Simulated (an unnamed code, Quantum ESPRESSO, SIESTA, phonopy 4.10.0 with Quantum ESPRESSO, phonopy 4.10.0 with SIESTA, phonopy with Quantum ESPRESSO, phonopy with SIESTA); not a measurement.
# SbP (Pm-3m): converging finite-displacement phonons

Aim: how the phonons of SbP (Pm-3m) from displaced cells move with one setting.

Program: Quantum ESPRESSO 7.5. Level of theory: DFT LDA, plane waves, GBRV ultrasoft pseudopotentials (first level). Results are calculated unless marked as measured.

The structure was built from a prototype and need not be the compound's stable phase.

### Step 1. The starting structure

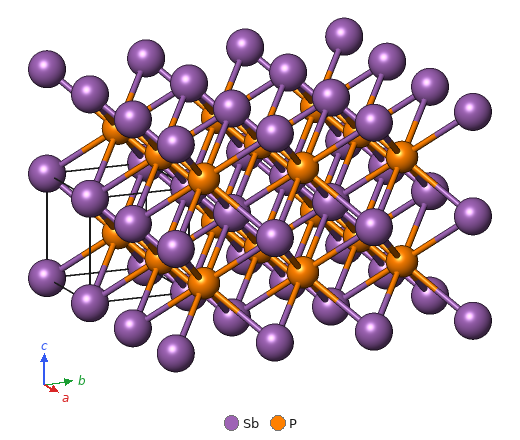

Start, viewed slightly off an axis; antimony purple, phosphorus orange. 3×3×2 cells are drawn. Some periodic images of atoms are drawn too.

### Step 2. A first look

A cheap run with smearing and empty bands tells whether the crystal has a gap, which sets the smearing width and the k meshes later on.

This step: DFT LDA, scalar-relativistic, plane waves, PAW; PAW set soft_1 (unnamed code).

input.yaml

```yaml
crystal:
  lattice:
    - [3.30244, 0.0, 0.0]
    - [0.0, 3.30244, 0.0]
    - [0.0, 0.0, 3.30244]
  atoms:
    - { symbol: Sb, position: [0.0, 0.0, 0.0] }
    - { symbol: P, position: [0.5, 0.5, 0.5] }
kpoints:
  mp_grid: { grid: [6, 6, 6] }
hamiltonian:
  xc: lda
  pseudopotentials: { kind: paw, paw: { folder: soft_1 }, xc_functional: pbe }
scf:
  occupations: { method: gaussian, width: 0.1 }
output:
  forces: true
  stress: true
  eigenvalues: true
```

Started as:

```console
> dft run input.yaml --threads 4 --pin off --max-ram 9216MiB --backend cpu --events-out ev --progress --plain --runs-dir out
```

Numbers of over 12 decimals in the logs are rounded to 6 here.

Log:

```text
Engine: dft, aarch64-unknown-linux-gnu
Pseudopotentials: kind: paw
Pseudopotential: Sb, paw, valence charge 15, recommended cutoff 420 eV (normal), soft_1/Sb.paw
Pseudopotential: P, paw, valence charge 5, recommended cutoff 420 eV (normal), soft_1/P.paw
Functional definition: SPW92
  exchange = slater_x
  correlation = pw_c
Crystal: 2 atoms, lattice volume = 36.017 Å³
Basis set: ecut = 420 eV, 739 PW (Γ)
Bands: 14, of which v1, the nominal top of the filled ones, is band 10 counted from 1 (9 counted from 0)
Symmetry: 48 space group operations
Space group: Pm-3m (ITA 221), of the structure as read, at distance tolerance 3.3e-5 Å
k-points: 20 of 216
Non-local potential: Sb, projectors of the file, l = 0: 2, l = 1: 2, l = 2: 2, l = 3: 1
Non-local potential: P, projectors of the file, l = 0: 2, l = 1: 2, l = 2: 1
PAW form: soft (Blöchl's): semilocal exchange-correlation on the pseudo side does not see the compensation charge
[...]
E_ewald      = -1808.686684
  E_core_change = 0.676162  (= ΣΔE_core)
  E_smearing   = -0.012639  (= −TS)
  E_closure    = -0.000000  (closes the sum)
  Σ components = -7060.886551   (vs F -7060.886551, Δ=0.00e0)
--- Forces (eV/Å), atoms counted from 1 ---
  atom   1  Sb    -0.00000000    -0.00000000    -0.00000000
  atom   2  P      0.00000000    -0.00000000    -0.00000000
  max |Σ_I F_I| component: 5.26e-31 eV/Å
--- Stress (GPa, compression-positive) ---
        9.000654       0.000000       0.000000
        0.000000       9.000654       0.000000
        0.000000       0.000000       9.000654
  P = ⅓ Tr σ = 9.0007 GPa (90.007 kbar)
--- Band table (eV; the first three rows and the last of 20) ---
  k-point 0: bands = [... 6 lower, 8.9987, 11.0792, 11.0792, 11.0792, 16.4039, 16.4039, 20.9067, 20.9067]
  k-point 1: bands = [... 6 lower, 7.0961, 11.4532, 11.4532, 11.6192, 16.7156, 18.2521, 19.4953, 19.4953]
  k-point 2: bands = [... 6 lower, 4.1899, 12.5261, 12.5261, 12.6705, 16.6582, 16.9948, 16.9948, 17.6130]
  k-point 19: bands = [... 6 lower, 6.8410, 9.8403, 9.8403, 9.8403, 9.9816, 9.9816, 9.9816, 30.7297]
[key lines of the parts left out:]
SCF converged after 6 iterations
Free energy (F): -7060.886551 eV
Fermi energy:    13.583787 eV
```

The job ended after 0.32 s (4 threads of Arm Neoverse V2, shared host; peak memory 0.3 GiB; 0.76 s of CPU time).

Worked out from the results:

```yaml
pressure: 9.001 GPa
volume_per_atom: 18.01 Å³
gap_on_the_k_mesh: 0 eV
```

No gap opens on this mesh, so smearing is kept; the start stands at 9.0 GPa.

### Step 3. The level's own cell, Quantum ESPRESSO LDA

A level has its own equilibrium cell, which is sought here; levels that aren't relaxed below take the first one's cell. Plane waves with GBRV ultrasoft potentials: the basis doesn't move with the atoms and converges with the cutoff.

This step: DFT LDA, plane waves, GBRV ultrasoft pseudopotentials (Quantum ESPRESSO 7.5).

relax.py

```python
import os
import numpy as np
from ase.io import read, write
from ase.calculators.espresso import Espresso, EspressoProfile
from ase.constraints import FixSymmetry
from ase.optimize import BFGS
from ase.filters import FrechetCellFilter

def calculator(label):
    return Espresso(profile=EspressoProfile(command='mpirun -n 4 pw.x -nk 4', pseudo_dir=os.path.abspath('pseudo')), directory=label,
                    pseudopotentials={'Sb': 'Sb.upf', 'P': 'P.upf'}, kpts=(12, 12, 12),
                    input_data=dict(ecutwfc=54.0, ecutrho=324.0, occupations='smearing', smearing='fd', degauss=0.00735, conv_thr=1e-10,
                                    mixing_beta=0.7, electron_maxstep=200, tprnfor=True, tstress=True))

atoms = read('POSCAR')
atoms.set_constraint(FixSymmetry(atoms, symprec=1e-3))
atoms.calc = calculator('relax')
opt = BFGS(FrechetCellFilter(atoms), trajectory='relax.traj')
if not opt.run(fmax=0.002, steps=80):
    raise RuntimeError('relaxation not converged')
print('cell', atoms.cell.cellpar().round(4), 'volume per atom', round(atoms.get_volume() / len(atoms), 4))
```

POSCAR

```
Sb P 
 1.0000000000000000
     3.3024399999999998    0.0000000000000000    0.0000000000000000
     0.0000000000000000    3.3024399999999998    0.0000000000000000
     0.0000000000000000    0.0000000000000000    3.3024399999999998
 Sb  P  
   1   1
Direct
  0.0000000000000000  0.0000000000000000  0.0000000000000000
  0.5000000000000000  0.5000000000000000  0.5000000000000000
```

Started as:

```console
> python relax.py
```

Log:

```text
[clock times left out]
Step          Energy          fmax
BFGS:    0    -2722.041350        0.996636
BFGS:    1    -2722.078140        0.720657
BFGS:    2    -2722.121249        0.060117
BFGS:    3    -2722.121593        0.004183
BFGS:    4    -2722.121596        0.000018
cell [ 3.3946  3.3946  3.3946 90.     90.     90.    ] volume per atom 19.5586
```

Relaxation path:

```
step  energy less that of the first step (eV)  volume (Å³)
   1                                   0.0000        36.02
   2                                  -0.0368        36.79
   3                                  -0.0799        38.90
   4                                  -0.0802        39.10
   5                                  -0.0802        39.12
```

```
conventional cell, symmetrised  before  after  change
                         a (Å)   3.302  3.395  +2.8 %
                         b (Å)   3.302  3.395  +2.8 %
                         c (Å)   3.302  3.395  +2.8 %
              volume (Å³/atom)   18.01  19.56  +8.6 %
```

The relaxed structure:

```cif
data_structure
_symmetry_space_group_name_H-M 'P 1'
_symmetry_Int_Tables_number 1
_cell_length_a 3.3946
_cell_length_b 3.3946
_cell_length_c 3.3946
_cell_angle_alpha 90.000
_cell_angle_beta 90.000
_cell_angle_gamma 90.000
_cell_volume 39.12
loop_
_atom_site_label
_atom_site_type_symbol
_atom_site_fract_x
_atom_site_fract_y
_atom_site_fract_z
_atom_site_occupancy
Sb1 Sb 0.00000 0.00000 0.00000 1
P2 P 0.50000 0.50000 0.50000 1
```

Numbers from this step:

```
volume per atom : 19.56 Å³
```

The cutoff is raised for this step, since the stress converges more slowly than the forces and a low one would shrink the cell.

### Step 4. Forces on displaced atoms, Quantum ESPRESSO LDA (own cell)

At the zone centre all cells move alike, so single atoms of the unit cell are moved, by 0.02 Å along the few directions that symmetry leaves unlike. A plane-wave run of another program serves as the yardstick of the series.

forces.py

```python
import os
import numpy as np
from ase.io import read, write
from ase.calculators.espresso import Espresso, EspressoProfile
from glob import glob

def calculator(label):
    return Espresso(profile=EspressoProfile(command='mpirun -n 4 pw.x -nk 4', pseudo_dir=os.path.abspath('pseudo')), directory=label,
                    pseudopotentials={'Sb': 'Sb.upf', 'P': 'P.upf'}, kpts=(12, 12, 12),
                    input_data=dict(ecutwfc=40.0, ecutrho=240.0, occupations='smearing', smearing='fd', degauss=0.00735, conv_thr=1e-10,
                                    mixing_beta=0.7, electron_maxstep=200, tprnfor=True, tstress=False))

forces = []
for name in sorted(glob('POSCAR-*')):
    atoms = read(name, format='vasp')
    atoms.calc = calculator(name.replace('POSCAR', 'disp'))
    forces.append(atoms.get_forces())
    print(name, 'energy', round(atoms.get_potential_energy(), 6), 'eV  largest force', round(float(abs(forces[-1]).max()), 5), 'eV/A', flush=True)
np.save('forces.npy', np.array(forces))
```

POSCAR

```
Sb P 
 1.0000000000000000
     3.3946070999999995    0.0000000000000000    0.0000000000000000
     0.0000000000000000    3.3946070999999995    0.0000000000000000
     0.0000000000000000    0.0000000000000000    3.3946070999999995
 Sb  P  
   1   1
Direct
  0.0000000000000000  0.0000000000000000  0.0000000000000000
  0.5000000000000000  0.5000000000000000  0.5000000000000000
```

displace.py

```python
import phonopy
from phonopy.interface.calculator import read_crystal_structure, write_supercells_with_displacements

cell, info = read_crystal_structure('POSCAR', interface_mode='vasp')
ph = phonopy.Phonopy(cell, supercell_matrix=[1, 1, 1], primitive_matrix='P')
ph.generate_displacements(distance=0.02)
write_supercells_with_displacements('vasp', ph.supercell, ph.supercells_with_displacements)
ph.save('phonopy_disp.yaml')
print(len(ph.supercells_with_displacements), 'displaced supercells of', len(ph.supercell), 'atoms')
```

Started as:

```console
> python displace.py
> python forces.py
```

Log:

```text
POSCAR-001 energy -2722.109598 eV  largest force 0.00734 eV/A
POSCAR-002 energy -2722.109632 eV  largest force 0.00734 eV/A
```

The largest force component is 0.0073 eV/Å. The forces are taken at 40 Ry, well under the cutoff of the relaxation, so they carry a larger basis error.

### Step 5. From forces to phonons, Quantum ESPRESSO LDA (own cell)

Forces over shifts give the constants, symmetry fills in the rest, and the drift of the forces is removed so that the acoustic modes vanish at Γ.

phonons.py

```python
import numpy as np
import phonopy

ph = phonopy.load('phonopy_disp.yaml', produce_fc=False, is_nac=False)
f = np.load('forces.npy')
ph.forces = f - f.mean(axis=1, keepdims=True)
ph.produce_force_constants()
ph.symmetrize_force_constants()
ph.run_qpoints([[0, 0, 0]])
print('THz', np.round(ph.qpoints.frequencies[0], 3))
ph.set_irreps([0, 0, 0], degeneracy_tolerance=0.05)
ph.show_irreps()
```

Started as:

```console
> python phonons.py
```

Log:

```text
THz [-1.906 -1.906 -1.906 -0.    -0.     0.   ]

-------------------------------
  Irreducible representations
-------------------------------
q-point: [0. 0. 0.]
Point group: m-3m
Point group at q-point: m-3m

Original rotation matrices:

     1         2         3         4         5         6
 --------  --------  --------  --------  --------  --------
  1  0  0  -1  0  0   0 -1  0   0  1  0  -1  0  0   1  0  0
  0  1  0   0 -1  0   1  0  0  -1  0  0   0 -1  0   0  1  0
  0  0  1   0  0 -1   0  0  1   0  0 -1   0  0  1   0  0 -1

     7         8         9        10        11        12
 --------  --------  --------  --------  --------  --------
  0  1  0   0 -1  0   1  0  0  -1  0  0   0 -1  0   0  1  0
 -1  0  0   1  0  0   0 -1  0   0  1  0  -1  0  0   1  0  0
  0  0  1   0  0 -1   0  0 -1   0  0  1   0  0 -1   0  0  1

    13        14        15        16        17        18
 --------  --------  --------  --------  --------  --------
 -1  0  0   1  0  0   0  1  0   0 -1  0   0  0  1   0  0 -1
  0  1  0   0 -1  0   1  0  0  -1  0  0   1  0  0  -1  0  0
  0  0 -1   0  0  1   0  0 -1   0  0  1   0  1  0   0 -1  0

    19        20        21        22        23        24
 --------  --------  --------  --------  --------  --------
  0  0  1   0  0 -1   0  0  1   0  0 -1   0  0  1   0  0 -1
  0 -1  0   0  1  0  -1  0  0   1  0  0   0  1  0   0 -1  0
  1  0  0  -1  0  0   0 -1  0   0  1  0  -1  0  0   1  0  0

    25        26        27        28        29        30
 --------  --------  --------  --------  --------  --------
  0  0 -1   0  0  1   0  0 -1   0  0  1   0  0 -1   0  0  1
  1  0  0  -1  0  0   0 -1  0   0  1  0  -1  0  0   1  0  0
  0 -1  0   0  1  0  -1  0  0   1  0  0   0  1  0   0 -1  0

    31        32        33        34        35        36
 --------  --------  --------  --------  --------  --------
  0  0 -1   0  0  1   0  1  0   0 -1  0   1  0  0  -1  0  0
[...]
37        38        39        40        41        42
 --------  --------  --------  --------  --------  --------
[...]
43        44        45        46        47        48
 --------  --------  --------  --------  --------  --------
[...]
Transformation matrix:

 1.000  0.000  0.000
 0.000  1.000  0.000
 0.000  0.000  1.000

Rotation matrices after transformation matrix:

     E         i        C4        S4       C4^2       sgh
 --------  --------  --------  --------  --------  --------
[...]
C4        S4       C4^2       sgh       C2        sgd
 --------  --------  --------  --------  --------  --------
[...]
C4^2       sgh       C2        sgd       C3        S6
 --------  --------  --------  --------  --------  --------
[...]
C2        sgd       C3        S6        C4        S4
 --------  --------  --------  --------  --------  --------
[...]
C3        S6        C2        sgd       C3        S6
 --------  --------  --------  --------  --------  --------
[...]
C4        S4        C3        S6        C4        S4
 --------  --------  --------  --------  --------  --------
[...]
0  1  0   0 -1  0   0  0  1   0  0 -1   0  0  1   0  0 -1
  1  0  0  -1  0  0   1  0  0  -1  0  0   0 -1  0   0  1  0

    C3        S6        C2        sgd       C3        S6
 --------  --------  --------  --------  --------  --------
  0 -1  0   0  1  0  -1  0  0   1  0  0   0 -1  0   0  1  0
  0  0  1   0  0 -1   0  0  1   0  0 -1   0  0 -1   0  0  1
 -1  0  0   1  0  0   0  1  0   0 -1  0   1  0  0  -1  0  0

    C2        sgd       C3        S6        C4        S4
 --------  --------  --------  --------  --------  --------
 -1  0  0   1  0  0   0  1  0   0 -1  0   1  0  0  -1  0  0
  0  0 -1   0  0  1   0  0 -1   0  0  1   0  0 -1   0  0  1
  0 -1  0   0  1  0  -1  0  0   1  0  0   0  1  0   0 -1  0

Character table:

  1 (  -1.906): T1u
    ( 3,   0.0) ( 3, 180.0) ( 1,   0.0) ( 1, 180.0) ( 1, 180.0) ( 1,   0.0)
    ( 1,   0.0) ( 1, 180.0) ( 1, 180.0) ( 1,   0.0) ( 1, 180.0) ( 1,   0.0)
    ( 1, 180.0) ( 1,   0.0) ( 1, 180.0) ( 1,   0.0) ( 0,   0.0) ( 0,   0.0)
    ( 1, 180.0) ( 1,   0.0) ( 0,   0.0) ( 0,   0.0) ( 1,   0.0) ( 1, 180.0)
    ( 0,   0.0) ( 0,   0.0) ( 1, 180.0) ( 1,   0.0) ( 0,   0.0) ( 0,   0.0)
    ( 1,   0.0) ( 1, 180.0) ( 0,   0.0) ( 0,   0.0) ( 1,   0.0) ( 1, 180.0)
    ( 0,   0.0) ( 0,   0.0) ( 1, 180.0) ( 1,   0.0) ( 0,   0.0) ( 0,   0.0)
    ( 1, 180.0) ( 1,   0.0) ( 0,   0.0) ( 0,   0.0) ( 1,   0.0) ( 1, 180.0)

  4 (  -0.000): T1u
    ( 3,   0.0) ( 3, 180.0) ( 1,   0.0) ( 1, 180.0) ( 1, 180.0) ( 1,   0.0)
    ( 1,   0.0) ( 1, 180.0) ( 1, 180.0) ( 1,   0.0) ( 1, 180.0) ( 1,   0.0)
    ( 1, 180.0) ( 1,   0.0) ( 1, 180.0) ( 1,   0.0) ( 0,   0.0) ( 0,   0.0)
    ( 1, 180.0) ( 1,   0.0) ( 0,   0.0) ( 0,   0.0) ( 1,   0.0) ( 1, 180.0)
    ( 0,   0.0) ( 0,   0.0) ( 1, 180.0) ( 1,   0.0) ( 0,   0.0) ( 0,   0.0)
    ( 1,   0.0) ( 1, 180.0) ( 0,   0.0) ( 0,   0.0) ( 1,   0.0) ( 1, 180.0)
    ( 0,   0.0) ( 0,   0.0) ( 1, 180.0) ( 1,   0.0) ( 0,   0.0) ( 0,   0.0)
    ( 1, 180.0) ( 1,   0.0) ( 0,   0.0) ( 0,   0.0) ( 1,   0.0) ( 1, 180.0)
```

Numbers from this step:

| Property | Result |
| --- | --- |
| highest optical zone-centre mode (no LO-TO term) | -63.59 cm⁻¹ |
| lowest optical zone-centre mode | -63.59 cm⁻¹ |

No LO-TO term; unit eigenvectors of the mass-weighted matrix. Modes at Γ, with each element's share of the kinetic energy (negative means imaginary):

```
mode  frequency (cm⁻¹)  symmetry  Sb %  P %
   1             -63.6       T1u    20   80
   2             -63.6       T1u    20   80
   3             -63.6       T1u    20   80
   4               0.0       T1u    80   20
   5               0.0       T1u    80   20
   6               0.0       T1u    80   20
```

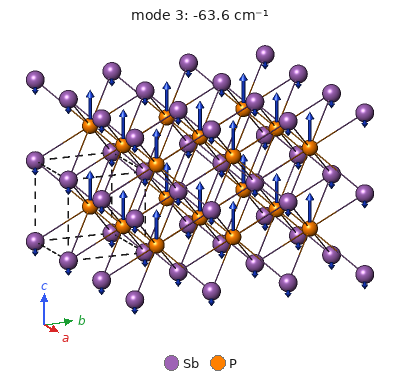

Displacement patterns of mode 3 at Γ; arrows are exaggerated. 3×3×2 cells are drawn. Some periodic images of atoms are drawn too.

The lowest optical mode at Γ is imaginary, 64i cm⁻¹.

### Step 6. Forces on displaced atoms, shift 0.02 Å

A small shift can drown in the noise of the forces and a large one picks up anharmonic terms, so the shift is scanned. Strictly confined atomic orbitals (DZ) keep the basis small; forces then carry an error of the basis and a ripple from the real-space grid.

This step: DFT LDA, numerical atomic orbitals (DZ), PseudoDojo norm-conserving pseudopotentials converted to PSML (SIESTA 5.4.2).

forces.py

```python
import os
import numpy as np
from ase.io import read, write
from ase.units import Rydberg
from ase.calculators.siesta import Siesta
from ase.calculators.siesta.parameters import Species
from glob import glob

def calculator(label):
    return Siesta(label='siesta', directory=label, command='mpirun -n 4 siesta < PREFIX.fdf > PREFIX.out', xc='PW92', basis_set='DZ',
                  energy_shift=0.005 * Rydberg, mesh_cutoff=800 * Rydberg, spin='non-polarized', pseudo_path=os.path.abspath('pseudo'), symlink_pseudos=True,
                  species=[Species(symbol=e, basis_set='DZ', pseudopotential=e + '.psml') for e in ['Sb', 'P']],
                  fdf_arguments={'kgrid.MonkhorstPack': ['12 0 0 0.0', '0 12 0 0.0', '0 0 12 0.0'], 'SCF.DM.Tolerance': 1e-6, 'MaxSCFIterations': 200, 'SCF.MustConverge': True,
                                 'ElectronicTemperature': '0.1 eV', 'SCF.Mixer.Weight': 0.2, 'SCF.Mixer.History': 8, 'Diag.ParallelOverK': True,
                                 'Grid.CellSampling': ['0.5 0.5 0.0', '0.5 0.0 0.5', '0.0 0.5 0.5']})

forces = []
for name in sorted(glob('POSCAR-*')):
    atoms = read(name, format='vasp')
    atoms.calc = calculator(name.replace('POSCAR', 'disp'))
    forces.append(atoms.get_forces())
    print(name, 'energy', round(atoms.get_potential_energy(), 6), 'eV  largest force', round(float(abs(forces[-1]).max()), 5), 'eV/A', flush=True)
np.save('forces.npy', np.array(forces))
```

POSCAR is that of step 4.

displace.py is that of step 4.

Started as:

```console
> python displace.py
> python forces.py
```

Log:

```text
POSCAR-001 energy -2656.158471 eV  largest force 0.05665 eV/A
POSCAR-002 energy -2656.158468 eV  largest force 0.05678 eV/A
```

The largest force component is 0.057 eV/Å.

### Step 7. Force constants by phonopy, shift 0.02 Å

phonons.py is that of step 5.

Started as:

```console
> python phonons.py
```

Log:

```text
THz [0.    0.    0.    5.292 5.292 5.292]

-------------------------------
  Irreducible representations
-------------------------------
q-point: [0. 0. 0.]
Point group: m-3m
Point group at q-point: m-3m

Original rotation matrices:

     1         2         3         4         5         6
 --------  --------  --------  --------  --------  --------
  1  0  0  -1  0  0   0 -1  0   0  1  0  -1  0  0   1  0  0
  0  1  0   0 -1  0   1  0  0  -1  0  0   0 -1  0   0  1  0
  0  0  1   0  0 -1   0  0  1   0  0 -1   0  0  1   0  0 -1

     7         8         9        10        11        12
 --------  --------  --------  --------  --------  --------
[...]
13        14        15        16        17        18
 --------  --------  --------  --------  --------  --------
[...]
37        38        39        40        41        42
[...]
43        44        45        46        47        48
[...]
Transformation matrix:

 1.000  0.000  0.000
 0.000  1.000  0.000
 0.000  0.000  1.000

Rotation matrices after transformation matrix:

[...]
C4        S4       C4^2       sgh       C2        sgd
[...]
C4^2       sgh       C2        sgd       C3        S6
[...]
C2        sgd       C3        S6        C4        S4
[...]
C3        S6        C2        sgd       C3        S6
[...]
C4        S4        C3        S6        C4        S4
[...]
C3        S6        C2        sgd       C3        S6
 --------  --------  --------  --------  --------  --------
[...]
C2        sgd       C3        S6        C4        S4
 --------  --------  --------  --------  --------  --------
[...]
0  0 -1   0  0  1   0  0 -1   0  0  1   0  0 -1   0  0  1
  0 -1  0   0  1  0  -1  0  0   1  0  0   0  1  0   0 -1  0

Character table:

  1 (   0.000): T1u
    ( 3,   0.0) ( 3, 180.0) ( 1,   0.0) ( 1, 180.0) ( 1, 180.0) ( 1,   0.0)
    ( 1,   0.0) ( 1, 180.0) ( 1, 180.0) ( 1,   0.0) ( 1, 180.0) ( 1,   0.0)
    ( 1, 180.0) ( 1,   0.0) ( 1, 180.0) ( 1,   0.0) ( 0,   0.0) ( 0,   0.0)
[...]
4 (   5.292): T1u
[...]
( 0,   0.0) ( 0,   0.0) ( 1, 180.0) ( 1,   0.0) ( 0,   0.0) ( 0,   0.0)
    ( 1, 180.0) ( 1,   0.0) ( 0,   0.0) ( 0,   0.0) ( 1,   0.0) ( 1, 180.0)
```

The highest optical mode goes from 64i cm⁻¹ in the first run to 177 cm⁻¹ in the same cell. The imaginary modes of the first level are gone.

[end of part 1 of 3]

[Host names and launcher messages were left out of these logs when they were recorded.]

[Logs are printed without paths, hosts, clocks, repeated set-up lines and the standing remarks that a program may print on its own settings, such as how far it seeks lower states.]

[Hosts, paths, dates, database ids (printed as entryN), source tags and the programs' standing remarks are cut or masked in the printed files.]
